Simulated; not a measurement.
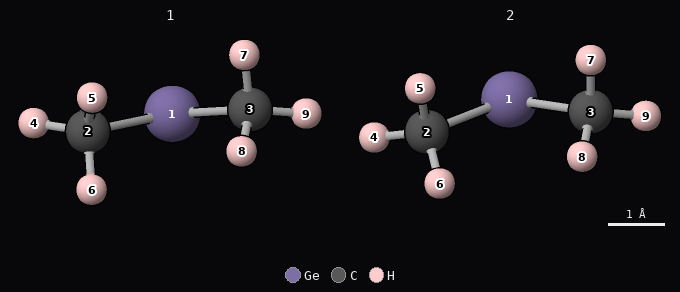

Two geometries of C2H6Ge, drawn at one scale. One is the start of a relaxation, the other its converged end. The picture is a ball-and-stick view, seen from a free direction.

Level of theory: RKS PBE0-D4/def2-TZVP. Set-up: force threshold 0.005 eV/Å; at most 200 steps.

### Which one is relaxed?

Structure 1 is the relaxed one. It is one of the separated products of a reaction. After 15 geometry steps the energy has fallen by 1.52 kJ/mol. Largest force component: 0.36 eV/Å at the start, 0.0014 eV/Å at the end. The forces were under the threshold at step 12, but the run went on from there. The atom that moves furthest after the best rigid fit is H5 (0.31 Å). Largest moves by element: H 0.31 Å, Ge 0.27 Å, C 0.04 Å. Among the contacts that change: Ge1–C3 2.018 → 1.994 Å, C2–H6 1.093 → 1.098 Å. Bond angles that change, for instance: Ge1–C2–H6 112.5° → 106.5°, Ge1–C2–H5 107.1° → 112.3°, Ge1–C3–H8 115.1° → 112.3°. Groups turn about Ge1–C2 by about 25°. Cost: 14 s on 8 threads of Arm Neoverse V1, on a shared host.
